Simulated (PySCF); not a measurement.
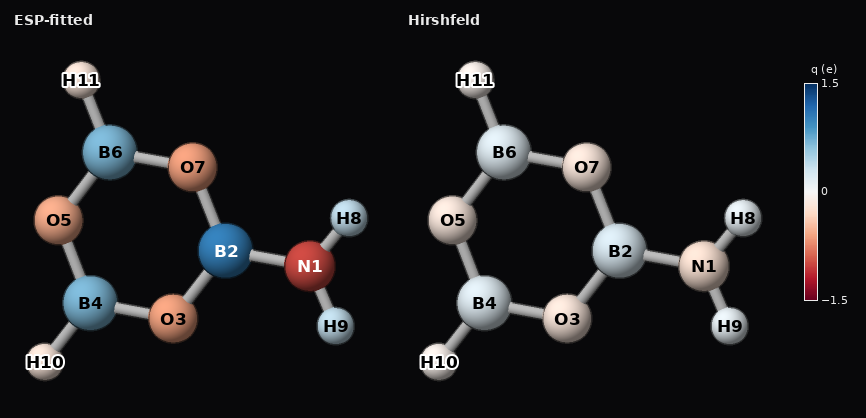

Atomic charges of one calculation by 2 schemes, on one colour scale. The computed structure is the end point of a PBE0-D3(BJ)/def2-SVP optimisation. No frequency run is at hand to confirm it as a minimum. Computed with PBE0/STO-3G (PySCF 2.14.0).

Which scheme gives the most polar picture (largest mean size of the charges)?

The ESP-fitted charges are the largest in size here.

On which atom do the schemes disagree most?

On B2 (from 0.23 to 1.03 e).

List the charges (e), one line for each set of equivalent atoms.

```json
{"atom": "N1", "ESP-fitted": "−0.99", "Hirshfeld": "−0.21"}
{"atom": "B2", "ESP-fitted": "1.03", "Hirshfeld": "0.23"}
{"atom": "O3, O7", "ESP-fitted": "−0.61", "Hirshfeld": "−0.16"}
{"atom": "B4, B6", "ESP-fitted": "0.68", "Hirshfeld": "0.19"}
{"atom": "O5", "ESP-fitted": "−0.56", "Hirshfeld": "−0.15"}
{"atom": "H8, H9", "ESP-fitted": "0.37", "Hirshfeld": "0.12"}
{"atom": "H10, H11", "ESP-fitted": "−0.18", "Hirshfeld": "−0.07"}
```

Cost: the PBE0/STO-3G NMR shielding run behind this (11 atoms in its input) took 2.9 s (wall time) on one thread of Arm Neoverse V2, with a peak memory of 0.42 GiB. The host was shared with other jobs.
